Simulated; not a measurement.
# Stack of Ga2Se2 under silicene, upper layer turned by 180° in a perpendicular field

Wanted: the out-of-plane response of the stack of Ga2Se2 under silicene, upper layer turned by 180°. A positive field points along +c.

Method: plane-wave DFT, PBE-D3(BJ), built-in PAW, in the first sound run; inputs show where later runs differ.

### Step 1. The structure

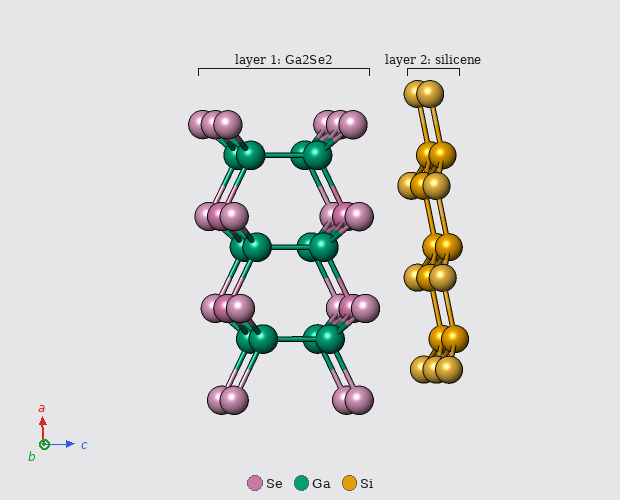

Start, viewed from the side, with the c axis across the page; selenium pink, gallium teal, silicon orange. 2×1×1 cells are drawn. Some periodic images of atoms are drawn too.

The cell holds 6 atoms: 2 Se, 2 Ga and 2 Si. Its edges and angles: a = 3.846 Å, b = 3.846 Å, c = 26.069 Å, α = 90.0°, β = 90.0°, γ = 120.0°. Regions: layer 1: Ga2Se2, 4 atoms (2 Se and 2 Ga); layer 2: silicene, 2 atoms (2 Si). Vacuum lies along c.

Coordinates:

```cif
data_structure
_symmetry_space_group_name_H-M 'P 1'
_symmetry_Int_Tables_number 1
_cell_length_a 3.8460
_cell_length_b 3.8460
_cell_length_c 26.0691
_cell_angle_alpha 90.000
_cell_angle_beta 90.000
_cell_angle_gamma 120.000
_cell_volume 333.95
loop_
_atom_site_label
_atom_site_type_symbol
_atom_site_fract_x
_atom_site_fract_y
_atom_site_fract_z
_atom_site_occupancy
Se1 Se 0.33333 0.66667 0.34524 1
Ga2 Ga 0.00000 0.00000 0.38607 1
Ga3 Ga 0.00000 0.00000 0.47967 1
Se4 Se 0.33333 0.66667 0.52051 1
Si5 Si 0.66667 0.33333 0.63750 1
Si6 Si 0.00000 0.00000 0.65476 1
```

### Step 2. Relaxation

The starting cell is a guess, so the in-plane lattice and the atoms are relaxed first, with the slab cut off from its images along the normal. The program lengthens the vector along the normal by itself, so c and the volume that it reports differ from the typed ones.

input.yaml

```yaml
crystal:
  lattice:
    - [3.846, 0.0, 0.0]
    - [-1.923, 3.330733703, 0.0]
    - [0.0, 0.0, 26.0691049763]
  atoms:
    - { symbol: Se, position: [0.3333333333, 0.6666666667, 0.3452362484] }
    - { symbol: Ga, position: [0.0, 0.0, 0.386072038] }
    - { symbol: Ga, position: [0.0, 0.0, 0.4796694209] }
    - { symbol: Se, position: [0.3333333333, 0.6666666667, 0.5205052106] }
    - { symbol: Si, position: [0.6666666667, 0.3333333333, 0.6375019392] }
    - { symbol: Si, position: [0.0, 0.0, 0.6547637516] }
  periodic: [true, true, false]
kpoints:
  mp_grid: { grid: [12, 12, 1] }
hamiltonian:
  xc: pbe
  dispersion: d3bj
scf:
  occupations: { method: fermi_dirac, width: 0.05 }
  convergence: { dr2_threshold: 1.0e-09 }
relax:
  f_tol: 0.004
  max_steps: 90
  cell: {}
output:
  write_potential: true
  write_density: true
  volumetric_format: npy
```

Started as:

```
$ dft run input.yaml --threads 4 --pin off --max-ram 6144MiB --backend cpu --events-out ev --progress --plain --runs-dir out
```

Numbers of over 12 decimals in the logs are rounded to 6 here.

The program printed:

```text
Warning: crystal.periodic: the lattice vector that does not repeat stood 0.000° off the slab's normal, 26.069 Å along it as the deck builds it. The run solves the slab on a vector along the normal, 39.938 Å long, with every atom where it was (on the deck's vector they left 18.00 Å outside them, and the widest stretch free of ions among them is 3.05 Å). A fractional position that the run reports is one of the run's ce [...]
Warning: relax.cell: scf.convergence.dr2_threshold = 1e-9 eV is looser than the 1.83771418863e-10 eV advised for a relaxation that steers and ends on the stress (1e-10 eV for each atom of the cell: 6, times the square of relax.cell.stress_2d_tol = 0.05 N/m over 18.1 Å (the atoms' height at the walk's start and 5 Å past either face), 2.767e-2 GPa, over a crystal's default 0.05). What an SCF threshold leaves in a stress goes as its square root, and in the free energy as the threshold itself, and one threshold admits the most on a small cell: [figures from the program's tests cut] Set scf.convergence.dr2_threshold to 1.83771418863e-10 eV or tighter. [rest of the remark cut]
crystal.periodic: the lattice vector that does not repeat stood 0.000° off the slab's normal, 26.069 Å along it as the deck builds it. The run solves the slab on a vector along the normal, 39.938 Å long, with every atom where it was (on the deck's vector they left 18.00 Å outside them, and the widest stretch free of ions among them is 3.05 Å). A fractional position that the run reports is one of the run's cell, which [...]
Engine: dft, aarch64-unknown-linux-gnu
Pseudopotentials: kind: paw
Pseudopotential: Se, paw, valence charge 16, recommended cutoff 420 eV (normal), Se.paw
Pseudopotential: Ga, paw, valence charge 13, recommended cutoff 420 eV (normal), Ga.paw
Pseudopotential: Si, paw, valence charge 4, recommended cutoff 420 eV (normal), Si.paw
Functional definition: PBE
  parameter kappa = 0.804
  parameter beta = 0.066725
  exchange = pbe_x(kappa = kappa, mu = beta*pi^2/3)
  correlation = pbe_c(beta = beta)
Crystal: 6 atoms, lattice volume = 511.609 Å³
Basis set: ecut = 420 eV, 9937 PW (Γ), exchange–correlation on 54×54×540 points (8 copies of the dense FFT grid, shifted against one another)
Bands: 40, of which v1, the nominal top of the filled ones, is band 33 counted from 1 (32 counted from 0)
Symmetry: 6 space group operations
Space group: P3m1 (ITA 156), of the structure as read, at distance tolerance 8.0e-5 Å
k-points: 19 of 144 (time reversal used)
Non-local potential: Se, projectors of the file, l = 0: 2, l = 1: 2, l = 2: 3, l = 3: 1
Non-local potential: Ga, projectors of the file, l = 0: 2, l = 1: 2, l = 2: 3, l = 3: 1
Non-local potential: Si, projectors of the file, l = 0: 2, l = 1: 2, l = 2: 2
PAW form: soft (Blöchl's): semilocal exchange-correlation on the pseudo side does not see the compensation charge
PAW one-centre angular grid: Se, 590 points (default); XC on 64 Gauss nodes
PAW one-centre angular grid: Ga, 590 points (default); XC on 64 Gauss nodes
PAW one-centre angular grid: Si, 110 points (default); XC on 64 Gauss nodes
Initial density: superposition of atomic densities (neutral atoms: chi_scale 0, normalization atom), corrected by the library's trained network
Initial wavefunctions: pseudopotential atomic-orbital guess
Functional: x = pbe(κ = 0.804, μ = 0.219515), c = pbe(β = 0.066725)
SCF iter   1: F=—  HF=-19778.384852 eV  |F-HF|=—  |Δ(HF+E_count)|=         —  Δρ=1.28e-3  dr2=1.56e-2  ethr=1.77e-3  ⟨swp⟩=12.9  Hψ=4441  notcnv=0
preconditioner: auto → LDOS  [insulator: Δε(μ)=0.165 eV  Ē_g=12.758 eV  σ=0.050 eV  W_gap=0.68  n_scr=54 (ndim 8)  ℏωp=11.1 eV  f_vac=0.702  D(μ)=0.15/eV (n_scr^D=2)  ε∞_Penn≈1.8  β→1.0]
SCF iter   2: F=—  HF=-19778.389710 eV  |F-HF|=—  |Δ(HF+E_count)|=   4.86e-3  Δρ=1.23e-3  dr2=4.76e-2  ethr=2.36e-5  ⟨swp⟩=3.8  Hψ=1866  notcnv=0  defer=27
SCF iter   3: F=—  HF=-19778.387608 eV  |F-HF|=—  |Δ(HF+E_count)|=   2.10e-3  Δρ=7.56e-4  dr2=4.33e-2  ethr=2.36e-5  ⟨swp⟩=3.2  Hψ=1172  notcnv=0  defer=27
SCF iter   4: F=—  HF=-19778.383446 eV  |F-HF|=—  |Δ(HF+E_count)|=   4.16e-3  Δρ=3.41e-4  dr2=7.36e-3  ethr=2.36e-5  ⟨swp⟩=2.3  Hψ=939  notcnv=0  defer=27
SCF iter   5: F=—  HF=-19778.382541 eV  |F-HF|=—  |Δ(HF+E_count)|=   9.04e-4  Δρ=7.40e-5  dr2=2.57e-4  ethr=1.12e-5  ⟨swp⟩=1.9  Hψ=918  notcnv=0  defer=25
SCF iter   6: F=—  HF=-19778.382530 eV  |F-HF|=—  |Δ(HF+E_count)|=   1.14e-5  Δρ=2.90e-5  dr2=1.86e-5  ethr=3.89e-7  ⟨swp⟩=3.2  Hψ=1180  notcnv=0  defer=25
SCF iter   7: F=—  HF=-19778.382515 eV  |F-HF|=—  |Δ(HF+E_count)|=   1.44e-5  Δρ=1.39e-5  dr2=2.03e-6  ethr=2.82e-8  ⟨swp⟩=2.7  Hψ=1179  notcnv=0  defer=25
SCF iter   8: F=—  HF=-19778.382528 eV  |F-HF|=—  |Δ(HF+E_count)|=   1.27e-5  Δρ=4.29e-6  dr2=1.33e-7  ethr=3.08e-9  ⟨swp⟩=3.0  Hψ=1431  notcnv=0  defer=25
SCF iter   9: F=—  HF=-19778.382528 eV  |F-HF|=—  |Δ(HF+E_count)|=   1.63e-7  Δρ=1.54e-6  dr2=1.99e-8  ethr=2.01e-10  ⟨swp⟩=3.2  Hψ=1590  notcnv=0  defer=25
SCF iter  10: F=—  HF=-19778.382528 eV  |F-HF|=—  |Δ(HF+E_count)|=   4.08e-8  Δρ=6.50e-7  dr2=2.44e-9  ethr=3.02e-11  ⟨swp⟩=2.6  Hψ=1357  notcnv=0  defer=25
SCF iter  11: F=-19778.382528 eV  HF=-19778.382528 eV  |F-HF|=1.45e-9  |Δ(HF+E_count)|=   6.79e-9  Δρ=1.78e-7  dr2=2.41e-10  ethr=1.52e-12  ⟨swp⟩=10.8  Hψ=5646  notcnv=0
SCF 1 converged in 11 iterations: F = -19778.382528 eV  dr2 = 2.41e-10
  greatest PAW one-centre occupation: 1.000 electrons in one spin orbital (limit 2), on the Se atom at site 3 (counted from 0), in its partial waves of l = 2
relax step   1: F+E_penalty+E_count = -19778.38252834 eV  Δ(F+E_penalty+E_count) = +0.000e0 eV  max|allowed force component| = 5.976e-1 eV/Å  Δτ_max = 0.0000 Å  P = -0.157 N/m  Ω = 511.609 Å³  fix = [c, alpha, beta]  reactions: c -0.000 N/m  (11 SCF iters, accepted)
Crystal: 6 atoms, lattice volume = 500.174 Å³
Basis set: ecut = 420 eV, 9757 PW (Γ), exchange–correlation on 54×54×540 points (8 copies of the dense FFT grid, shifted against one another)
Initial density: handed on by an earlier stage of this run
Initial wavefunctions: those handed on with the density
iter 1 solved again at ethr=7.81e-5 eV; its pass at ethr=3.10e-3 eV (dr2=5.15e-2 eV) is discarded
SCF iter   1: F=—  HF=-19778.454821 eV  |F-HF|=—  |Δ(HF+E_count)|=         —  Δρ=2.68e-3  dr2=5.32e-2  ethr=7.81e-5  ⟨swp⟩=2.6  Hψ=5136  notcnv=0
preconditioner: auto → LDOS  [insulator: Δε(μ)=0.132 eV  Ē_g=12.676 eV  σ=0.050 eV  W_gap=0.58  n_scr=54 (ndim 8)  ℏωp=11.3 eV  f_vac=0.697  D(μ)=0.19/eV (n_scr^D=2)  ε∞_Penn≈1.8  β→1.0]
[...]
SCF iter  10: F=—  HF=-19778.443213 eV  |F-HF|=—  |Δ(HF+E_count)|=   1.00e-7  Δρ=1.72e-6  dr2=2.18e-8  ethr=1.19e-10  ⟨swp⟩=2.9  Hψ=1671  notcnv=0  defer=31
SCF iter  11: F=—  HF=-19778.443213 eV  |F-HF|=—  |Δ(HF+E_count)|=   4.31e-9  Δρ=5.75e-7  dr2=2.17e-9  ethr=3.30e-11  ⟨swp⟩=2.7  Hψ=1250  notcnv=0  defer=31
SCF iter  12: F=—  HF=-19778.443213 eV  |F-HF|=—  |Δ(HF+E_count)|=   7.28e-9  Δρ=3.21e-7  dr2=2.48e-9  ethr=1.52e-12  ⟨swp⟩=11.1  Hψ=5521  notcnv=0
SCF iter  13: F=-19778.443213 eV  HF=-19778.443213 eV  |F-HF|=4.98e-10  |Δ(HF+E_count)|=  4.29e-10  Δρ=1.31e-7  dr2=5.64e-10  ethr=1.52e-12  ⟨swp⟩=7.8  Hψ=4996  notcnv=0
SCF 3 converged in 13 iterations: F = -19778.443213 eV  dr2 = 5.64e-10
relax step   3: F+E_penalty+E_count = -19778.44321322 eV  Δ(F+E_penalty+E_count) = -1.736e-3 eV  max|allowed force component| = 1.058e-1 eV/Å  Δτ_max = 0.1808 Å  P = -0.174 N/m  Ω = 501.012 Å³  energy of the carried Pulay correction = +5.013e-4 eV  fix = [c, alpha, beta]  reactions: c -0.000 N/m  (13 SCF iters, accepted)
[...]
relax step   4: F+E_penalty+E_count = -19778.45305442 eV  Δ(F+E_penalty+E_count) = -9.841e-3 eV  max|allowed force component| = 7.347e-2 eV/Å  Δτ_max = 0.1299 Å  P = -0.070 N/m  Ω = 499.641 Å³  energy of the carried Pulay correction = +5.669e-4 eV  fix = [c, alpha, beta]  reactions: c -0.000 N/m  (11 SCF iters, accepted)
[...]
relax step   5: F+E_penalty+E_count = -19778.45437722 eV  Δ(F+E_penalty+E_count) = -1.323e-3 eV  max|allowed force component| = 2.858e-2 eV/Å  Δτ_max = 0.0439 Å  P = -0.054 N/m  Ω = 500.215 Å³  energy of the carried Pulay correction = +5.394e-4 eV  fix = [c, alpha, beta]  reactions: c -0.000 N/m  (10 SCF iters, accepted)
[...]
relax step   6: F+E_penalty+E_count = -19778.45444633 eV  Δ(F+E_penalty+E_count) = -6.911e-5 eV  max|allowed force component| = 9.858e-3 eV/Å  Δτ_max = 0.0044 Å  P = -0.040 N/m  Ω = 500.236 Å³  energy of the carried Pulay correction = +5.384e-4 eV  fix = [c, alpha, beta]  reactions: c -0.000 N/m  (8 SCF iters, accepted)
[...]
relax step   7: F+E_penalty+E_count = -19778.45447385 eV  Δ(F+E_penalty+E_count) = -2.752e-5 eV  max|allowed force component| = 4.120e-4 eV/Å  Δτ_max = 0.0014 Å  P = +0.000 N/m  Ω = 500.017 Å³  energy of the carried Pulay correction = +5.489e-4 eV  fix = [c, alpha, beta]  reactions: c +0.000 N/m  (7 SCF iters, accepted)
Initial wavefunctions: pseudopotential atomic-orbital guess (no wavefunctions were taken with the density)
iter 1 solved again at ethr=6.90e-7 eV; its pass at ethr=3.10e-3 eV (dr2=4.55e-4 eV) is discarded
SCF iter   1: F=—  HF=-19778.453942 eV  |F-HF|=—  |Δ(HF+E_count)|=         —  Δρ=1.03e-5  dr2=1.41e-7  ethr=6.90e-7  ⟨swp⟩=5.0  Hψ=6844  notcnv=0
eigensolver tolerance schedule: the retry pair's looser diagonalisation over-reported the residual by 3224.95 of it (diagonalisation noise at 2.55 of the residual, at the tolerance the schedule requests for it); recorded, not acted on — ethr = c·dr2/N_el stays at c = 1.0e-1
SCF iter   2: F=—  HF=-19778.453961 eV  |F-HF|=—  |Δ(HF+E_count)|=   1.88e-5  Δρ=1.09e-5  dr2=3.19e-7  ethr=2.14e-10  ⟨swp⟩=4.6  Hψ=2517  notcnv=0
SCF iter   3: F=—  HF=-19778.453960 eV  |F-HF|=—  |Δ(HF+E_count)|=   3.61e-7  Δρ=3.93e-6  dr2=1.19e-7  ethr=2.14e-10  ⟨swp⟩=2.4  Hψ=1405  notcnv=0
SCF iter   4: F=—  HF=-19778.453960 eV  |F-HF|=—  |Δ(HF+E_count)|=   4.07e-8  Δρ=2.04e-6  dr2=2.13e-7  ethr=1.80e-10  ⟨swp⟩=3.0  Hψ=1325  notcnv=0
SCF iter   5: F=—  HF=-19778.453960 eV  |F-HF|=—  |Δ(HF+E_count)|=   2.97e-8  Δρ=5.03e-7  dr2=5.19e-9  ethr=1.80e-10  ⟨swp⟩=2.5  Hψ=1093  notcnv=0
SCF iter   6: F=—  HF=-19778.453960 eV  |F-HF|=—  |Δ(HF+E_count)|=  5.89e-10  Δρ=2.31e-7  dr2=1.01e-9  ethr=7.87e-12  ⟨swp⟩=2.9  Hψ=1462  notcnv=0
SCF iter   7: F=-19778.453960 eV  HF=-19778.453960 eV  |F-HF|=2.29e-10  |Δ(HF+E_count)|=  1.06e-10  Δρ=9.59e-8  dr2=4.25e-11  ethr=1.52e-12  ⟨swp⟩=13.5  Hψ=5458  notcnv=0
SCF 8 converged in 7 iterations: F = -19778.453960 eV  dr2 = 4.25e-11
relax step   8: F+E_penalty+E_count = -19778.45396015 eV  Δ(F+E_penalty+E_count) = +5.137e-4 eV  max|allowed force component| = 3.743e-4 eV/Å  Δτ_max = 0.0000 Å  P = -0.002 N/m  Ω = 500.017 Å³  fix = [c, alpha, beta]  reactions: c -0.000 N/m  stress off target by 2.22e-3 N/m on what of the cell is left free  SCF on the basis re-selected at this cell (its energy is not comparable with the rows above)  (7 SCF iters)
basis re-selected at this cell: Δ(F+E_penalty+E_count) = +5.137e-4 eV, ΔP = -0.002 N/m vs the last step (what re-selecting the basis moved, of the pressure what is left beyond the Pulay correction that the steps carried, after the strain that the cell walked since its last selection, with what the two solves' SCF thresholds leave and, on support functions, any second-order correction that the steps lacked; it is no m [...]
SCF converged after 7 iterations
Free energy (F): -19778.453960 eV
Harris-Foulkes:  -19778.453960 eV  (|F-HF|=2.29e-10)
Internal energy: -19778.452574 eV  (E = F + TS)
E sigma→0 (E₀):  -19778.453267 eV
Entropy (-TS):   -0.001386 eV (-0.231 meV/atom)
Fermi energy:    -4.797680 eV
--- Per-component energies (eV) ---
  E_band       = -1725.041289
  E_kinetic    = 545.651068
  E_local      = -229255.866494  (includes V_loc(G=0)·N_el)
  E_nonlocal   = -289.443541
  E_hartree    = 114033.168965
  E_xc         = -455.069750
  E_vxc        = -403.015645  (∫ρ·V_xc dr)
  E_paw        = -8825.254510  (= ΣΔE_a)
  E_vpaw       = -388.703563  (= ΣTr[D̂ρ^β])
  E_aug_tail   = -0.001376  (compensation charges beyond the density's cutoff)
  E_ewald      = 104469.954033
  E_disp       = -1.590969  (pairwise vdW)
  E_smearing   = -0.001386  (= −TS)
  E_closure    = 0.000000  (closes the sum)
  Σ components = -19778.453960   (vs F -19778.453960, Δ=0.00e0)
--- Forces (eV/Å), atoms counted from 1 ---
  atom   1  Se    -0.00000000    -0.00000000    -0.00002192
  atom   2  Ga     0.00000000     0.00000000    -0.00006181
  atom   3  Ga     0.00000000     0.00000000     0.00037424
  atom   4  Se    -0.00000000    -0.00000000    -0.00021103
  atom   5  Si     0.00000000     0.00000000    -0.00002351
  atom   6  Si    -0.00000000    -0.00000000    -0.00005622
  max |Σ_I F_I| component: 2.53e-7 eV/Å
--- 2D stress c σ (N/m, compression-positive) ---
       -0.002224       0.000000      -0.000000
        0.000000      -0.002224      -0.000000
       -0.000000      -0.000000      -0.000000
  P = ½ c Tr σ = -0.0022 N/m
--- Band table (eV; the first three rows and the last of 19) ---
  k-point 0: bands = [... 29 lower, -6.3297, -5.6786, -5.6050, -5.6050, -3.8989, -2.9807, -2.1884, -1.4843, ... 3 higher]
  k-point 1: bands = [... 29 lower, -6.4331, -6.2242, -5.7549, -5.6210, -3.4508, -2.5561, -1.9387, -1.6621, ... 3 higher]
  k-point 2: bands = [... 29 lower, -6.8800, -6.6913, -6.0969, -5.6555, -2.9114, -2.6102, -2.2195, -1.5540, ... 3 higher]
  k-point 18: bands = [... 29 lower, -7.8799, -7.3873, -7.2095, -4.8681, -4.7273, -3.0336, -2.4585, -1.4245, ... 3 higher]
  the weakly bound empty levels are not read free of the cell's end (no_gap_told)
--- Relaxed structure (7 steps of the walk, 7 accepted, 1 SCFs on fresh bases) ---
  F+E_penalty+E_count = -19778.45396015 eV   max|allowed force component| = 3.743e-4 eV/Å   (the final SCF, on the basis selected at the relaxed cell)
  cell:  # Å, volume = 500.0171 Å³
    - [3.802181, -1.6216236313887433e-18, 0]
    - [-1.901091, 3.292785, 0]
    - [0, 0, 39.938210]
  atoms:
    - { symbol: Se, position: [0.333333, 0.666667, 0.221998] }
    - { symbol: Ga, position: [1.296069454207038e-17, -7.709882116350024e-18, 0.251208] }
    - { symbol: Ga, position: [1.3179304373922014e-17, -7.70988211635003e-18, 0.312492] }
    - { symbol: Se, position: [0.333333, 0.666667, 0.341832] }
    - { symbol: Si, position: [0.666667, 0.333333, 0.416176] }
    - { symbol: Si, position: [1.689422704566833e-17, -7.709882116350023e-18, 0.430004] }
```

Run time: 76 s. Hardware: 4 threads of Arm Neoverse V2, shared host; peak memory 0.99 GiB.

The steps of the relaxation:

```csv
step,energy less that of the first step (eV),largest force component (eV/Å),volume (Å³)
1,0.0000,0.5976,511.61
2,-0.0589,0.2658,500.17
3,-0.0607,0.1058,501.01
4,-0.0705,0.0735,499.64
5,-0.0718,0.0286,500.22
6,-0.0719,0.0099,500.24
7,-0.0719,0.0004,500.02
8*,-0.0714,0.0004,500.02
```

Relaxation steps marked * repeat the geometry before them on a plane-wave basis chosen anew for their cell, so energy and pressure can jump there.

The run keeps the 6 symmetry operations that it works with, so distortions that break them were not tested.

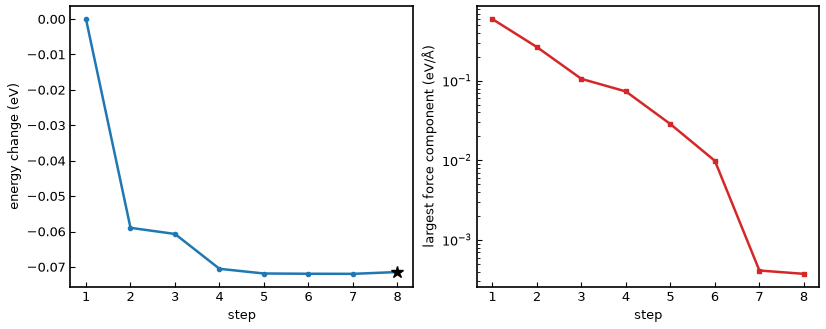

Energy and largest force along the relaxation. Stars mark steps on a basis chosen anew.

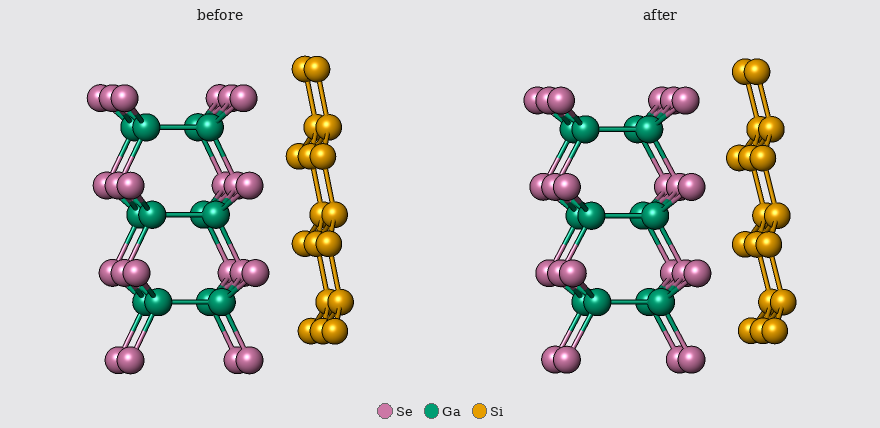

Before and after, at one scale.

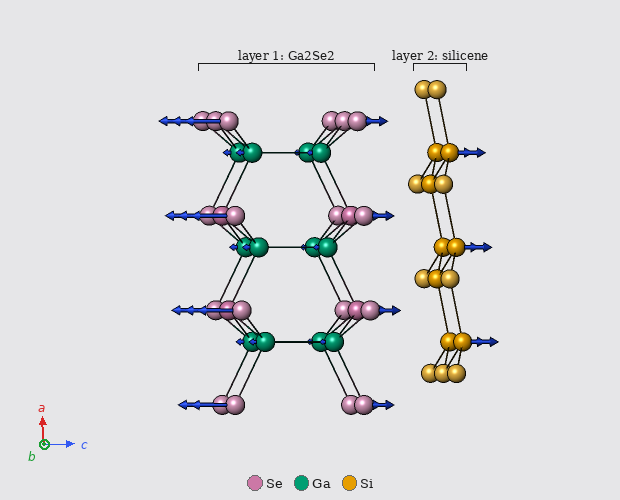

Displacements in the relaxation, exaggerated, measured against the changing cell; the longest in the cell stands for 0.13 Å. 2×1×1 cells are drawn. Some periodic images of atoms are drawn too.

```csv
cell as run,before,after,change
a (Å),3.846,3.802,-1.1 %
b (Å),3.846,3.802,-1.1 %
```

The atoms that moved most (Å, along periodic axes as changes of fractional coordinates times the final cell, across vacuum about the mean position):

```
atom     dx     dy      dz  length
 Se1  0.000  0.000  -0.134   0.134
 Si6  0.000  0.000   0.104   0.104
 Se4  0.000  0.000   0.083   0.083
 Ga2  0.000  0.000  -0.032   0.032
 Ga3  0.000  0.000  -0.024   0.024
```

The relaxed structure:

```xyz
6
Lattice="3.8022 0.0000 0.0000 -1.9011 3.2928 0.0000 0.0000 0.0000 39.9382" Properties=species:S:1:pos:R:3
Se    0.0000    2.1952    8.8662
Ga    0.0000    0.0000   10.0328
Ga    0.0000    0.0000   12.4804
Se    0.0000    2.1952   13.6522
Si    1.9011    1.0976   16.6213
Si    0.0000    0.0000   17.1736
```

This step gave:

| Quantity | Value |
| --- | --- |
| energy at zero smearing | -19778.4533 eV |

The lattice constant a goes from 3.846 to 3.802 Å.

(Continued in part 2 of 4.)

[Logs are printed without paths, hosts, clocks, repeated set-up lines and the standing remarks that a program may print on its own settings, such as how far it seeks lower states.]

[Hosts, paths, dates, database ids (printed as entryN), source tags and the programs' standing remarks are cut or masked in the printed files.]

[Maps of the electrostatic potential energy from the program leave out the sawtooth potential of an applied field or a dipole correction, so their vacuum need not be flat; planar profiles and work functions include it.]
